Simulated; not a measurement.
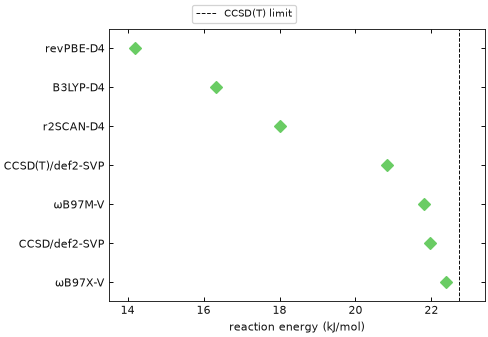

Electronic reaction energy of CH₃FSeZn ([F][Zn][CH2][SeH]) + C₄H₁₀ (CC(C)C) → C₃H₇FZn (C[CH](C)[Zn][F]) + C₂H₆Se (CC[SeH]) (SMILES in brackets) at several levels (functionals in def2-TZVPP unless a basis is named), isolated molecules at PBE0-D4 triple-zeta geometries, minima by their frequencies, no zero-point or thermal terms. The line is frozen-core CCSD(T) at the basis limit (MP2 extrapolated from triple and quadruple zeta, plus CCSD(T) less MP2 in a smaller set). Choice of cores on heavy atoms: Zn/Cu 3s3p. The distance of CCSD(T)/def2-SVP and CCSD/def2-SVP to the limit includes basis error.

What range do the values span, the line included?

Answer. From 14.2 kJ/mol (revPBE-D4) to 22.7 kJ/mol (CCSD(T) limit).

What do zero-point energy and temperature add?

Answer. Zero-point change 0.6 kJ/mol; at 298.15 K and 1 bar the CCSD(T) limit plus thermal terms gives an enthalpy of reaction of 23.7 and a free energy of 20.4 kJ/mol (harmonic PBE0-D4 modes, ideal gas).

Note: no scalar relativity up to krypton; outer-core shells are correlated without core-valence functions, which makes the correlated values less sure; one conformer of each flexible molecule.
